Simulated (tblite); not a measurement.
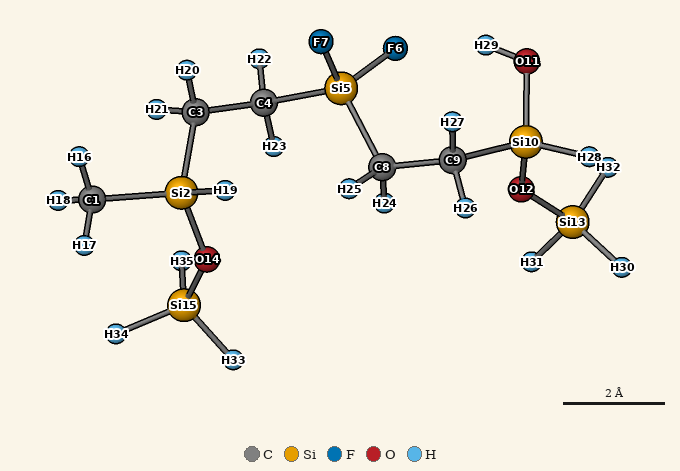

*The starting structure (ball-and-stick view, seen at a tilt; atoms are numbered from 1 in the order of the input).*

Bond lengths as drawn: C–C 1.54 to 1.55 Å, C–H 1.08 to 1.11 Å, C–Si 1.87 to 1.90 Å, F–Si 1.60 to 1.61 Å, H–O 0.98 Å, H–Si 1.47 to 1.49 Å and O–Si 1.65 to 1.66 Å.

Geometry relaxation of C$_{5}$H$_{20}$F$_{2}$O$_{3}$Si$_{5}$ (part 1 of 2)

System: C$_{5}$H$_{20}$F$_{2}$O$_{3}$Si$_{5}$.
Method: GFN2-xTB geometry optimisation, gas phase (tblite 0.8.0).

**The input**
```
{"job": {"xc": "GFN2-xTB", "basis": "xTB", "kind": "relax"}, "charge": 0, "multiplicity": 1}
C      4.520100    -1.193600    -1.589700
Si     2.846000    -0.703900    -0.926500
C      1.593700    -0.571900    -2.312500
C      0.204300     0.024700    -1.979900
Si    -0.977500    -1.015600    -0.944100
F     -2.479800    -0.529800    -1.283300
F     -0.826300    -2.548200    -1.379900
C     -0.727300    -0.861600     0.903400
C     -1.818100    -1.462900     1.812400
Si    -3.479500    -0.541500     1.899900
O     -4.404000    -0.833400     0.550000
O     -3.239700     1.086900     2.034400
Si    -4.023700     2.417200     2.646900
O      2.892300     0.670900     0.002000
Si     3.424700     2.244200    -0.073200
H      4.449300    -2.134300    -2.125600
H      5.240500    -1.314400    -0.778500
H      4.896400    -0.434900    -2.273400
H      2.375000    -1.791100    -0.023100
H      1.474700    -1.556900    -2.767200
H      2.034900     0.081700    -3.075800
H     -0.307000     0.214600    -2.921600
H      0.327000     1.003400    -1.477100
H     -0.590900     0.185100     1.144900
H      0.209000    -1.367200     1.147200
H     -1.438100    -1.473100     2.840900
H     -2.017600    -2.500400     1.541700
H     -4.217000    -1.021500     3.084300
H     -3.988300    -0.603100    -0.304500
H     -4.233700     2.247900     4.101700
H     -3.167200     3.616000     2.414900
H     -5.319400     2.607700     1.948500
H      3.108400     2.933500     1.191600
H      4.896200     2.236900    -0.298900
H      2.751300     2.921300    -1.206700
```

The first line tells a small driver script what to run in tblite; the rest is the geometry in Å.

Run on 1 CPU thread, shared host.

Run as:
```bash
OMP_NUM_THREADS=1 python <driver script> task.json out
```

**Output**
```
step      E/eV     max force
  0   -1403.77807    1.590
  1   -1403.90702    0.639
  2   -1403.98627    0.691
  3   -1404.02962    0.537
  4   -1404.07973    0.459
  5   -1404.10835    0.327
  6   -1404.14685    0.328
  7   -1404.17297    0.377
  8   -1404.19065    0.313
  9   -1404.20029    0.179
 10   -1404.20715    0.180
 11   -1404.21445    0.246
 12   -1404.22161    0.171
 13   -1404.22667    0.137
 14   -1404.23050    0.138
 15   -1404.23462    0.215
 16   -1404.23943    0.212
 17   -1404.24432    0.131
 18   -1404.24825    0.105
 19   -1404.25107    0.098
 20   -1404.25339    0.107
 21   -1404.25570    0.112
 22   -1404.25822    0.119
 23   -1404.26102    0.159
 24   -1404.26415    0.164
 25   -1404.26754    0.120
 26   -1404.27095    0.114
 27   -1404.27434    0.119
 28   -1404.27817    0.144
 29   -1404.28264    0.159
 30   -1404.28721    0.124
 31   -1404.29104    0.109
 32   -1404.29397    0.095
 33   -1404.29665    0.096
 34   -1404.29978    0.108
 35   -1404.30326    0.105
 36   -1404.30652    0.101
 37   -1404.30930    0.097
 38   -1404.31190    0.123
 39   -1404.31459    0.140
 40   -1404.31703    0.102
 41   -1404.31884    0.085
 42   -1404.32014    0.077
 43   -1404.32129    0.065
 44   -1404.32248    0.067
 45   -1404.32360    0.056
 46   -1404.32451    0.061
 47   -1404.32522    0.050
 48   -1404.32587    0.053
 49   -1404.32658    0.058
 50   -1404.32742    0.068
 51   -1404.32831    0.071
 52   -1404.32917    0.073
 53   -1404.32995    0.060
 54   -1404.33074    0.057
 55   -1404.33167    0.059
 56   -1404.33280    0.077
 57   -1404.33408    0.078
 58   -1404.33524    0.075
 59   -1404.33623    0.063
 60   -1404.33714    0.054
 61   -1404.33808    0.058
 62   -1404.33900    0.057
 63   -1404.33989    0.065
 64   -1404.34076    0.063
 65   -1404.34169    0.062
 66   -1404.34275    0.056
 67   -1404.34397    0.078
 68   -1404.34520    0.095
 69   -1404.34628    0.080
 70   -1404.34718    0.054
 71   -1404.34807    0.061
 72   -1404.34907    0.093
 73   -1404.35037    0.106
 74   -1404.35160    0.075
 75   -1404.35257    0.054
 76   -1404.35330    0.057
 77   -1404.35405    0.079
 78   -1404.35480    0.069
 79   -1404.35549    0.040
 80   -1404.35549    0.040
 81   -1404.35576    0.034
 82   -1404.35637    0.039
 83   -1404.35658    0.036
 84   -1404.35715    0.041
 85   -1404.35756    0.042
 86   -1404.35803    0.046
 87   -1404.35843    0.036
 88   -1404.35878    0.035
 89   -1404.35910    0.038
 90   -1404.35948    0.049
 91   -1404.35995    0.050
 92   -1404.36050    0.049
 93   -1404.36106    0.043
 94   -1404.36162    0.052
 95   -1404.36217    0.054
 96   -1404.36269    0.052
 97   -1404.36315    0.044
 98   -1404.36355    0.039
 99   -1404.36394    0.044
100   -1404.36434    0.036
101   -1404.36477    0.046
102   -1404.36518    0.041
103   -1404.36557    0.051
104   -1404.36594    0.045
105   -1404.36630    0.038
106   -1404.36669    0.039
107   -1404.36715    0.058
108   -1404.36767    0.061
109   -1404.36821    0.047
110   -1404.36871    0.052
111   -1404.36915    0.043
112   -1404.36954    0.043
113   -1404.36997    0.036
114   -1404.37050    0.045
115   -1404.37119    0.047
116   -1404.37201    0.062
117   -1404.37286    0.060
118   -1404.37365    0.052
119   -1404.37440    0.045
120   -1404.37518    0.062
121   -1404.37602    0.057
122   -1404.37687    0.065
123   -1404.37774    0.075
124   -1404.37872    0.071
125   -1404.37989    0.074
126   -1404.38122    0.063
127   -1404.38261    0.080
128   -1404.38402    0.086
129   -1404.38561    0.087
130   -1404.38743    0.092
131   -1404.38913    0.066
132   -1404.39033    0.067
133   -1404.39114    0.061
134   -1404.39193    0.069
135   -1404.39286    0.063
136   -1404.39376    0.066
137   -1404.39439    0.051
138   -1404.39479    0.063
139   -1404.39531    0.049
140   -1404.39625    0.044
141   -1404.39697    0.055
142   -1404.39780    0.058
143   -1404.39841    0.052
144   -1404.39907    0.054
145   -1404.39975    0.052
146   -1404.40045    0.053
147   -1404.40106    0.050
148   -1404.40167    0.062
149   -1404.40235    0.061
150   -1404.40311    0.056
151   -1404.40386    0.051
152   -1404.40452    0.049
153   -1404.40517    0.046
154   -1404.40591    0.057
155   -1404.40672    0.055
156   -1404.40754    0.059
157   -1404.40828    0.049
158   -1404.40896    0.047
159   -1404.40961    0.051
160   -1404.41033    0.060
161   -1404.41122    0.080
162   -1404.41234    0.079
163   -1404.41349    0.074
164   -1404.41429    0.045
165   -1404.41470    0.038
166   -1404.41501    0.037
167   -1404.41538    0.041
168   -1404.41609    0.032
169   -1404.41635    0.028
170   -1404.41654    0.024
171   -1404.41670    0.028
172   -1404.41691    0.033
173   -1404.41710    0.028
174   -1404.41726    0.023
175   -1404.41740    0.028
176   -1404.41760    0.035
177   -1404.41788    0.035
178   -1404.41822    0.039
179   -1404.41854    0.035
180   -1404.41882    0.033
181   -1404.41908    0.036
182   -1404.41930    0.026
183   -1404.41948    0.027
184   -1404.41965    0.028
185   -1404.41986    0.043
186   -1404.42009    0.039
187   -1404.42030    0.024
188   -1404.42044    0.021
189   -1404.42057    0.028
190   -1404.42072    0.036
191   -1404.42090    0.033
192   -1404.42105    0.028
193   -1404.42115    0.026
194   -1404.42125    0.026
195   -1404.42138    0.032
196   -1404.42155    0.029
197   -1404.42168    0.023
198   -1404.42178    0.021
199   -1404.42190    0.027
200   -1404.42206    0.037
201   -1404.42224    0.033
202   -1404.42239    0.023
203   -1404.42252    0.020
204   -1404.42264    0.023
205   -1404.42278    0.027
206   -1404.42291    0.022
207   -1404.42304    0.023
208   -1404.42316    0.022
209   -1404.42329    0.024
210   -1404.42342    0.019
211   -1404.42355    0.022
212   -1404.42368    0.025
213   -1404.42384    0.031
214   -1404.42403    0.029
215   -1404.42423    0.028
216   -1404.42441    0.029
217   -1404.42463    0.039
218   -1404.42489    0.043
219   -1404.42515    0.031
220   -1404.42537    0.025
221   -1404.42559    0.033
222   -1404.42588    0.051
223   -1404.42631    0.051
224   -1404.42680    0.059
225   -1404.42730    0.043
226   -1404.42765    0.041
227   -1404.42802    0.038
228   -1404.42843    0.050
229   -1404.42902    0.060
230   -1404.42961    0.054
231   -1404.43023    0.050
232   -1404.43080    0.058
233   -1404.43152    0.061
234   -1404.43221    0.061
235   -1404.43290    0.050
236   -1404.43352    0.045
237   -1404.43417    0.058
238   -1404.43473    0.062
239   -1404.43545    0.060
240   -1404.43622    0.053
241   -1404.43673    0.038
242   -1404.43706    0.034
243   -1404.43738    0.029
244   -1404.43768    0.033
245   -1404.43800    0.035
246   -1404.43823    0.030
247   -1404.43839    0.025
248   -1404.43853    0.024
249   -1404.43867    0.027
250   -1404.43882    0.030
251   -1404.43895    0.025
252   -1404.43904    0.016
253   -1404.43911    0.014
254   -1404.43920    0.022
255   -1404.43930    0.024
256   -1404.43940    0.020
257   -1404.43949    0.015
258   -1404.43956    0.023
259   -1404.43964    0.029
260   -1404.43972    0.028
261   -1404.43980    0.019
262   -1404.43988    0.016
263   -1404.43997    0.022
264   -1404.44008    0.028
265   -1404.44020    0.029
266   -1404.44033    0.025
267   -1404.44044    0.020
268   -1404.44054    0.020
269   -1404.44063    0.017
270   -1404.44072    0.017
271   -1404.44081    0.023
272   -1404.44090    0.022
273   -1404.44098    0.015
274   -1404.44105    0.015
275   -1404.44113    0.017
276   -1404.44121    0.025
277   -1404.44132    0.023
278   -1404.44142    0.019
279   -1404.44152    0.017
280   -1404.44162    0.018
281   -1404.44173    0.024
282   -1404.44184    0.023
283   -1404.44194    0.020
284   -1404.44204    0.019
285   -1404.44215    0.020
286   -1404.44229    0.027
287   -1404.44247    0.033
288   -1404.44263    0.026
289   -1404.44277    0.023
290   -1404.44290    0.024
291   -1404.44306    0.028
292   -1404.44326    0.029
293   -1404.44349    0.025
294   -1404.44371    0.027
295   -1404.44393    0.029
296   -1404.44415    0.033
297   -1404.44439    0.031
298   -1404.44460    0.029
299   -1404.44486    0.035
300   -1404.44513    0.036
301   -1404.44546    0.040
302   -1404.44574    0.036
303   -1404.44597    0.031
304   -1404.44613    0.034
305   -1404.44628    0.020
306   -1404.44641    0.015
307   -1404.44648    0.019
308   -1404.44657    0.027
309   -1404.44666    0.022
310   -1404.44674    0.017
311   -1404.44680    0.018
312   -1404.44686    0.016
313   -1404.44691    0.019
314   -1404.44698    0.017
315   -1404.44704    0.014
316   -1404.44709    0.013
317   -1404.44715    0.015
318   -1404.44721    0.017
319   -1404.44727    0.018
320   -1404.44733    0.016
321   -1404.44738    0.015
322   -1404.44744    0.020
323   -1404.44753    0.021
324   -1404.44764    0.022
325   -1404.44773    0.019
326   -1404.44781    0.017
327   -1404.44789    0.021
328   -1404.44799    0.018
329   -1404.44808    0.017
330   -1404.44816    0.014
331   -1404.44821    0.017
332   -1404.44826    0.017
333   -1404.44833    0.015
334   -1404.44840    0.017
335   -1404.44846    0.013
336   -1404.44850    0.014
337   -1404.44854    0.011
338   -1404.44858    0.013
339   -1404.44863    0.018
340   -1404.44868    0.012
341   -1404.44872    0.010
342   -1404.44875    0.014
343   -1404.44879    0.018
344   -1404.44884    0.020
345   -1404.44889    0.017
346   -1404.44894    0.015
347   -1404.44899    0.014
348   -1404.44903    0.012
349   -1404.44908    0.014
350   -1404.44913    0.012
351   -1404.44917    0.013
352   -1404.44921    0.014
353   -1404.44925    0.013
354   -1404.44931    0.014
355   -1404.44935    0.013
356   -1404.44939    0.011
357   -1404.44942    0.011
358   -1404.44945    0.010
359   -1404.44949    0.014
360   -1404.44954    0.016
361   -1404.44959    0.014
362   -1404.44964    0.017
363   -1404.44968    0.013
364   -1404.44971    0.010
365   -1404.44974    0.011
366   -1404.44976    0.011
367   -1404.44979    0.010
```

Timing: the GFN2-xTB geometry optimisation behind this (35 atoms in its input) took 12 s on one thread of Arm Neoverse V1. The machine was shared, so the time is rough.
